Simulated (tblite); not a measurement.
Geometry relaxation, with input and output: C$_{6}$H$_{11}$OSi (part 1 of 4)

C$_{6}$H$_{11}$OSi, multiplicity 2, computed with GFN2-xTB geometry optimisation, gas phase (tblite 0.8.0).

It belongs to a series of runs on one base structure; here: H removed from sp3 C.

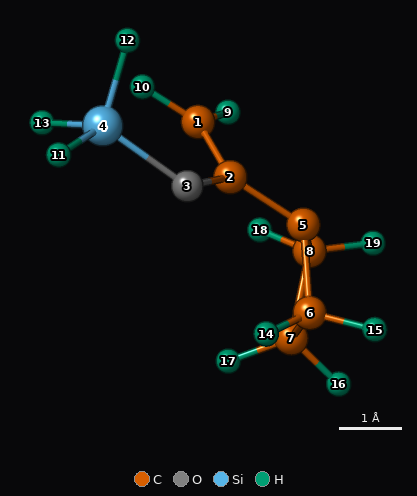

The starting structure (ball-and-stick view, seen at a tilt; atoms are numbered from 1 in the order of the input). Bond lengths as drawn: C–C 1.34 to 1.52 Å, C–H 1.09 to 1.13 Å, C–O 1.40 Å, H–Si 1.47 to 1.48 Å and O–Si 1.72 Å.

### Key numbers

- outcome: converged
- total energy: −659.1200 eV
- hardware: 1 CPU thread, shared host
- wall time: 0.74 s
- peak memory: 0.18 GiB

### The input
```
{"job": {"kind": "relax", "xc": "GFN2-xTB", "basis": "xTB"}, "charge": 0, "multiplicity": 2}
C      1.042800     1.389600     0.630800
C      0.581300     0.492700    -0.251000
O      1.466100    -0.551100    -0.550100
Si     3.053100    -0.596400     0.118000
C     -0.753100     0.599700    -0.817300
C     -1.556700    -0.635300    -1.057900
C     -2.372600    -0.307100     0.147000
C     -1.814200     1.101700     0.126900
H      0.402800     2.223300     0.916500
H      2.036700     1.304600     1.073900
H      3.726200    -1.887200    -0.139600
H      3.923300     0.414200    -0.509700
H      3.074500    -0.378900     1.570800
H     -1.004800    -1.601300    -1.050000
H     -2.180600    -0.540300    -1.983200
H     -3.469000    -0.341900    -0.104600
H     -2.181200    -0.876900     1.080200
H     -1.480700     1.378100     1.137100
H     -2.503800     1.852100    -0.345400
```

The first line tells a small driver script what to run in tblite; the rest is the geometry in Å.

Command:
```bash
OMP_NUM_THREADS=1 python <driver script> task.json out
```

### Output
```
step      E/eV     max force
  0    -657.79207    2.602
  1    -658.07470    1.797
  2    -658.21350    1.183
  3    -658.36277    0.884
  4    -658.42712    0.606
  5    -658.49854    0.528
  6    -658.54910    0.472
  7    -658.60964    0.590
  8    -658.65507    0.445
  9    -658.69587    0.399
 10    -658.73110    0.378
 11    -658.76136    0.365
 12    -658.78671    0.326
 13    -658.80558    0.285
 14    -658.82007    0.286
 15    -658.83546    0.308
 16    -658.85139    0.315
 17    -658.86723    0.322
 18    -658.88499    0.344
 19    -658.90422    0.340
 20    -658.92279    0.333
 21    -658.93935    0.312
 22    -658.95233    0.257
 23    -658.96221    0.299
 24    -658.97093    0.241
 25    -658.97838    0.198
 26    -658.98473    0.184
 27    -658.99060    0.189
 28    -658.99635    0.211
 29    -659.00254    0.185
 30    -659.00922    0.203
 31    -659.01574    0.193
 32    -659.02129    0.168
 33    -659.02591    0.148
 34    -659.02992    0.156
 35    -659.03408    0.197
 36    -659.03888    0.195
 37    -659.04686    0.200
 38    -659.05211    0.174
 39    -659.05875    0.158
 40    -659.06378    0.145
 41    -659.06775    0.137
 42    -659.07087    0.137
 43    -659.07399    0.144
 44    -659.07593    0.223
 45    -659.07853    0.101
 46    -659.08010    0.070
 47    -659.08145    0.070
 48    -659.08207    0.062
 49    -659.08301    0.065
 50    -659.08363    0.059
 51    -659.08442    0.078
 52    -659.08530    0.084
 53    -659.08635    0.073
 54    -659.08743    0.086
 55    -659.08856    0.093
 56    -659.08985    0.110
 57    -659.09149    0.103
 58    -659.09326    0.088
 59    -659.09472    0.101
 60    -659.09577    0.072
 61    -659.09664    0.063
 62    -659.09732    0.054
 63    -659.09812    0.061
 64    -659.09900    0.073
 65    -659.09988    0.080
 66    -659.10079    0.085
 67    -659.10175    0.066
 68    -659.10257    0.060
 69    -659.10306    0.048
 70    -659.10334    0.034
 71    -659.10365    0.040
 72    -659.10418    0.058
 73    -659.10490    0.075
 74    -659.10552    0.055
 75    -659.10590    0.044
 76    -659.10616    0.038
 77    -659.10648    0.046
 78    -659.10695    0.058
 79    -659.10746    0.059
 80    -659.10788    0.064
 81    -659.10822    0.061
 82    -659.10859    0.051
 83    -659.10910    0.044
 84    -659.10973    0.061
 85    -659.11034    0.060
 86    -659.11079    0.047
 87    -659.11115    0.038
 88    -659.11154    0.051
 89    -659.11199    0.061
 90    -659.11236    0.046
 91    -659.11256    0.033
 92    -659.11266    0.031
 93    -659.11276    0.028
 94    -659.11285    0.026
 95    -659.11293    0.018
 96    -659.11298    0.013
 97    -659.11301    0.012
 98    -659.11303    0.012
 99    -659.11308    0.017
100    -659.11314    0.018
101    -659.11322    0.021
102    -659.11331    0.025
103    -659.11344    0.033
104    -659.11365    0.042
105    -659.11403    0.050
106    -659.11464    0.053
107    -659.11548    0.057
108    -659.11631    0.068
109    -659.11697    0.066
110    -659.11759    0.055
111    -659.11757    0.133
112    -659.11866    0.047
113    -659.11904    0.030
114    -659.11940    0.022
115    -659.11946    0.021
116    -659.11956    0.019
117    -659.11966    0.018
118    -659.11976    0.021
119    -659.11985    0.019
120    -659.11991    0.012
121    -659.11995    0.011
122    -659.11998    0.011
123    -659.12001    0.008
```

### Trajectory as extended XYZ (Å, eV, eV/Å), 43 of the 124 frames kept, from step=0 to step=123
```
19
Properties=species:S:1:pos:R:3:forces:R:3 step=0 energy=-657.79207
C     1.0428    1.3896    0.6308   -0.0480   1.4530   0.7330
C     0.5813    0.4927   -0.2510    0.4080  -0.7210  -0.6990
O     1.4661   -0.5511   -0.5501    0.8030   0.3680   0.5010
Si    3.0531   -0.5964    0.1180   -0.6460  -0.3870  -0.8630
C    -0.7531    0.5997   -0.8173    1.7810  -0.9620   1.6350
C    -1.5567   -0.6353   -1.0579    0.5210  -1.3410  -1.9540
C    -2.3726   -0.3071    0.1470   -2.4490  -0.2520   0.3120
C    -1.8142    1.1017    0.1269   -0.4960   1.1900   0.4200
H     0.4028    2.2233    0.9165    0.4890  -0.2010  -0.0410
H     2.0367    1.3046    1.0739   -0.8410   0.3910  -0.2420
H     3.7262   -1.8872   -0.1396   -0.6730   0.1890  -0.1040
H     3.9233    0.4142   -0.5097   -0.2960   0.0290   0.0190
H     3.0745   -0.3789    1.5708   -0.0610  -0.2420  -0.0370
H    -1.0048   -1.6013   -1.0500   -0.2690   0.5890  -0.2750
H    -2.1806   -0.5403   -1.9832    0.5630  -0.3630   0.5430
H    -3.4690   -0.3419   -0.1046    0.7100  -0.1580   0.6470
H    -2.1812   -0.8769    1.0802    0.0460   0.3760  -0.7310
H    -1.4807    1.3781    1.1371   -0.1390   0.5990  -0.5250
H    -2.5038    1.8521   -0.3454    0.5960  -0.5570   0.6630
19
Properties=species:S:1:pos:R:3:forces:R:3 step=3 energy=-658.36277
C     1.0370    1.4367    0.6350    0.0340   0.0970  -0.1850
C     0.6315    0.4823   -0.2453   -0.1590   0.0740   0.3940
O     1.5181   -0.5322   -0.5261   -0.3570  -0.0160  -0.3030
Si    3.0249   -0.6123    0.0770    0.7220   0.2040   0.4670
C    -0.6946    0.5117   -0.7051   -0.1450  -0.1080   0.1510
C    -1.5402   -0.6591   -1.0948   -0.0960  -0.0650   0.5830
C    -2.4279   -0.3039    0.1258    0.2110  -0.1100  -0.2030
C    -1.8167    1.1048    0.1379    0.3630  -0.3680   0.0570
H     0.4149    2.2413    0.9234   -0.2400   0.4550   0.0810
H     1.9954    1.3396    1.0673    0.4300   0.3760   0.2800
H     3.6716   -1.8826   -0.1533   -0.3960  -0.3350  -0.2780
H     3.8974    0.4153   -0.5087   -0.1680   0.0520  -0.0460
H     3.0684   -0.4009    1.5539   -0.0660  -0.2130  -0.3220
H    -1.0086   -1.5960   -1.0743    0.0340  -0.4370  -0.1590
H    -2.1515   -0.5625   -1.9818    0.2470   0.0680  -0.3940
H    -3.4825   -0.3557   -0.0708   -0.5070  -0.0540   0.0410
H    -2.1812   -0.8547    1.0316    0.0190  -0.0590  -0.1340
H    -1.4909    1.4303    1.1161   -0.1170   0.3140   0.1700
H    -2.4749    1.8374   -0.3155    0.1910   0.1260  -0.2040
19
Properties=species:S:1:pos:R:3:forces:R:3 step=6 energy=-658.54910
C     1.0467    1.4876    0.6310    0.1760   0.1810   0.2360
C     0.6483    0.4798   -0.1997   -0.1020  -0.0430   0.0980
O     1.5330   -0.5201   -0.5321    0.0950   0.1640   0.2080
Si    3.0573   -0.6070    0.0835   -0.2260  -0.1870  -0.3280
C    -0.6776    0.4472   -0.6262   -0.0450   0.2470  -0.2880
C    -1.5391   -0.6869   -1.0750    0.0540  -0.1860  -0.2640
C    -2.4529   -0.3127    0.1006   -0.2500  -0.0680   0.3050
C    -1.7955    1.0793    0.1528   -0.3280   0.1860   0.0960
H     0.4026    2.2939    0.9316    0.0960  -0.0990  -0.1520
H     2.0086    1.4104    1.0896    0.1130   0.3970   0.0180
H     3.5918   -1.9208   -0.1962   -0.2400  -0.2040  -0.2470
H     3.8701    0.4299   -0.5176    0.1720   0.2320  -0.1410
H     3.0584   -0.4377    1.5225    0.0130  -0.0620   0.3760
H    -1.0132   -1.6405   -1.1033   -0.2300  -0.1710   0.1310
H    -2.0943   -0.5664   -2.0150    0.4100   0.1750   0.0620
H    -3.5354   -0.3683   -0.0464    0.1920   0.0640  -0.0900
H    -2.1802   -0.8544    0.9931   -0.0600  -0.3150   0.2410
H    -1.5124    1.4910    1.1221   -0.1370  -0.2310   0.0970
H    -2.4260    1.8351   -0.3229    0.2970  -0.0820  -0.3580
19
Properties=species:S:1:pos:R:3:forces:R:3 step=9 energy=-658.69587
C     1.0711    1.5359    0.6476   -0.1090  -0.1680   0.0550
C     0.6486    0.4883   -0.1405    0.2020   0.2200  -0.0970
O     1.5422   -0.4882   -0.5123   -0.0800   0.0840   0.2280
Si    3.0718   -0.6195    0.0623   -0.0830  -0.0080   0.0010
C    -0.6735    0.4281   -0.5916    0.1480  -0.0700   0.3590
C    -1.5323   -0.7186   -1.0655    0.1500   0.3000   0.1850
C    -2.4790   -0.3311    0.1103    0.2650  -0.0080  -0.1200
C    -1.8091    1.0648    0.1709    0.0190  -0.1200  -0.1670
H     0.4010    2.3315    0.9186    0.0760  -0.0600  -0.0740
H     2.0428    1.5274    1.1110   -0.1290   0.1490  -0.2250
H     3.4883   -1.9801   -0.2706   -0.1730   0.1810  -0.1500
H     3.8673    0.4655   -0.5405    0.0060  -0.2220   0.0940
H     3.0534   -0.4806    1.5325    0.1150  -0.0760  -0.1450
H    -1.0505   -1.7035   -1.1049   -0.1970   0.1900   0.2640
H    -1.9938   -0.5424   -2.0415    0.0300   0.0970   0.1190
H    -3.5610   -0.3706   -0.0422    0.2310  -0.0100  -0.0930
H    -2.1931   -0.8984    0.9938   -0.2150  -0.0460   0.0220
H    -1.5530    1.5038    1.1419   -0.1750  -0.3480  -0.0880
H    -2.3509    1.8273   -0.3867   -0.0810  -0.0850  -0.1660
19
Properties=species:S:1:pos:R:3:forces:R:3 step=12 energy=-658.78671
C     1.0765    1.5579    0.6729   -0.0110   0.1740   0.0050
C     0.6705    0.5169   -0.1152   -0.0190  -0.0460   0.0350
O     1.5413   -0.4622   -0.4721   -0.0180  -0.2290  -0.1620
Si    3.0696   -0.6303    0.0485    0.1300   0.0400   0.2170
C    -0.6505    0.4105   -0.5282   -0.0050  -0.0140  -0.0070
C    -1.5064   -0.7108   -1.0440    0.0280  -0.0750   0.0860
C    -2.4730   -0.3449    0.1063   -0.0420   0.0490  -0.0920
C    -1.8177    1.0480    0.1651    0.1350   0.0010   0.0400
H     0.4053    2.3520    0.9003   -0.2290   0.2200   0.0750
H     2.0548    1.6265    1.0943    0.1900  -0.0330  -0.0970
H     3.3943   -1.9953   -0.3441   -0.0540   0.1310  -0.1280
H     3.8694    0.4579   -0.5436    0.0390  -0.2440   0.0880
H     3.0686   -0.5200    1.5225    0.1640  -0.0550  -0.1640
H    -1.1000   -1.7202   -1.0672    0.1610   0.0060   0.1400
H    -1.9191   -0.5094   -2.0373   -0.0460   0.1100   0.1370
H    -3.5453   -0.3742   -0.0568   -0.0900  -0.0630  -0.2180
H    -2.2309   -0.9326    0.9964   -0.0670   0.1600  -0.1200
H    -1.6068    1.4653    1.1460   -0.1360   0.0290   0.0880
H    -2.3102    1.8045   -0.4511   -0.1310  -0.1610   0.0790
19
Properties=species:S:1:pos:R:3:forces:R:3 step=15 energy=-658.83546
C     1.0779    1.5930    0.6840    0.0600   0.0460  -0.1270
C     0.6875    0.5280   -0.0934   -0.0550  -0.0330   0.0990
O     1.5431   -0.4667   -0.4616    0.0280   0.1760   0.0860
Si    3.0750   -0.6382    0.0551   -0.1420  -0.1220  -0.1770
C    -0.6328    0.3929   -0.4830   -0.0490   0.0900  -0.0600
C    -1.4862   -0.7146   -1.0231    0.0020  -0.0780  -0.0280
C    -2.4797   -0.3453    0.0903   -0.1610  -0.0100   0.0340
C    -1.8123    1.0373    0.1684   -0.1920   0.0270   0.1060
H     0.3845    2.3872    0.8989    0.0910  -0.1240   0.0070
H     2.0773    1.6830    1.0674   -0.0560   0.0200  -0.1060
H     3.3309   -1.9865   -0.4057    0.0800  -0.0740  -0.1120
H     3.8790    0.4235   -0.5347    0.2100   0.0180  -0.0310
H     3.1010   -0.5516    1.5044    0.1400  -0.0220   0.2730
H    -1.1047   -1.7301   -1.0284    0.2120  -0.0670  -0.0030
H    -1.8795   -0.4788   -2.0159    0.0310  -0.0330   0.0480
H    -3.5486   -0.3846   -0.0959   -0.0710   0.0150  -0.2400
H    -2.2625   -0.9303    0.9816   -0.0330   0.0400   0.0630
H    -1.6570    1.4514    1.1590   -0.0500   0.1270   0.0800
H    -2.3026    1.7701   -0.4749   -0.0460   0.0040   0.0880
19
Properties=species:S:1:pos:R:3:forces:R:3 step=18 energy=-658.88499
C     1.0876    1.6313    0.6722   -0.0070  -0.1080  -0.0980
C     0.6868    0.5380   -0.0595   -0.0860   0.1530  -0.0660
O     1.5408   -0.4502   -0.4424   -0.0020   0.1670   0.1430
Si    3.0701   -0.6602    0.0513    0.1630   0.0180   0.0780
C    -0.6329    0.3991   -0.4532   -0.1670  -0.0490   0.2970
C    -1.4651   -0.7266   -0.9966    0.0140   0.1210   0.1140
C    -2.5044   -0.3491    0.0781    0.0670  -0.1110  -0.0320
C    -1.8341    1.0300    0.1868   -0.1180  -0.0400  -0.0410
H     0.3735    2.4041    0.9005    0.1720  -0.0980   0.0150
H     2.0992    1.7360    1.0183   -0.0840   0.0510  -0.0630
H     3.2886   -1.9862   -0.4879    0.0690  -0.0960  -0.0310
H     3.9275    0.3798   -0.5262    0.0520  -0.0540   0.0200
H     3.1637   -0.5868    1.5201    0.0330  -0.0770  -0.1420
H    -1.0688   -1.7434   -0.9833    0.0560   0.1840  -0.1080
H    -1.8413   -0.4534   -1.9836    0.0680  -0.2860  -0.1130
H    -3.5606   -0.3925   -0.1857    0.0770   0.0170  -0.0110
H    -2.3070   -0.9193    0.9804   -0.2090  -0.0850   0.0890
H    -1.7188    1.4512    1.1861   -0.0220   0.0420  -0.1330
H    -2.3147    1.7379   -0.4830   -0.0760   0.2510   0.0800
19
Properties=species:S:1:pos:R:3:forces:R:3 step=20 energy=-658.92279
C     1.0965    1.6592    0.6560   -0.0260   0.0310   0.0680
C     0.6814    0.5563   -0.0360   -0.0290   0.0450  -0.0870
O     1.5444   -0.4193   -0.4118    0.0740  -0.1370  -0.0260
Si    3.0757   -0.6798    0.0475    0.2370  -0.0080   0.0790
C    -0.6434    0.3955   -0.3984   -0.0880  -0.0180   0.1080
C    -1.4462   -0.7303   -0.9702   -0.0450   0.0490   0.0670
C    -2.5255   -0.3615    0.0667    0.0610   0.0000   0.0170
C    -1.8653    1.0222    0.2007   -0.0100   0.0390  -0.0570
H     0.3812    2.4105    0.9033   -0.0790   0.2160   0.0950
H     2.1075    1.7883    0.9734    0.1590   0.0140  -0.0160
H     3.2554   -1.9960   -0.5586    0.0170   0.1010   0.1110
H     3.9709    0.3431   -0.5192   -0.0410  -0.1010   0.0400
H     3.2162   -0.6242    1.5235   -0.0310  -0.1130  -0.3120
H    -1.0350   -1.7409   -0.9589    0.0210   0.1500  -0.0520
H    -1.7991   -0.4593   -1.9680    0.1030  -0.2670  -0.0920
H    -3.5655   -0.3982   -0.2568    0.0710  -0.0370   0.1040
H    -2.3610   -0.9185    0.9848   -0.2750  -0.1320  -0.0040
H    -1.7717    1.4594    1.1962   -0.0610  -0.0420  -0.1030
H    -2.3261    1.7332   -0.4818   -0.0570   0.2080   0.0600
19
Properties=species:S:1:pos:R:3:forces:R:3 step=23 energy=-658.96221
C     1.1039    1.7034    0.6507    0.0050   0.0850   0.1010
C     0.6839    0.5811   -0.0108    0.0610  -0.0190   0.0870
O     1.5587   -0.3962   -0.3768   -0.0430  -0.0110  -0.0460
Si    3.0973   -0.7055    0.0402   -0.1360   0.0180  -0.1700
C    -0.6514    0.3833   -0.3193    0.1080   0.1250  -0.2490
C    -1.4263   -0.7326   -0.9349    0.0150  -0.0740  -0.0270
C    -2.5485   -0.3728    0.0536   -0.0770   0.0660   0.0210
C    -1.8994    1.0164    0.2107    0.0370   0.0500   0.0060
H     0.3815    2.4480    0.9162    0.0270   0.1080   0.0410
H     2.1307    1.8608    0.9181   -0.0130  -0.0250  -0.0480
H     3.2062   -1.9954   -0.6312    0.0630   0.0340   0.1300
H     4.0142    0.2929   -0.5092    0.0540   0.0420  -0.0550
H     3.2723   -0.6862    1.4944   -0.0200  -0.1230   0.0010
H    -0.9991   -1.7303   -0.9313    0.0530  -0.1060   0.1200
H    -1.7299   -0.4901   -1.9583    0.0670  -0.0610   0.0130
H    -3.5673   -0.4107   -0.3231   -0.0500  -0.0080   0.0450
H    -2.4550   -0.9336    0.9819   -0.1320  -0.0610  -0.0900
H    -1.8453    1.4639    1.2001   -0.0560  -0.0500   0.0940
H    -2.3361    1.7432   -0.4787    0.0380   0.0100   0.0250
```

Hardware: one thread of Arm Neoverse V2. The machine was shared with other jobs.
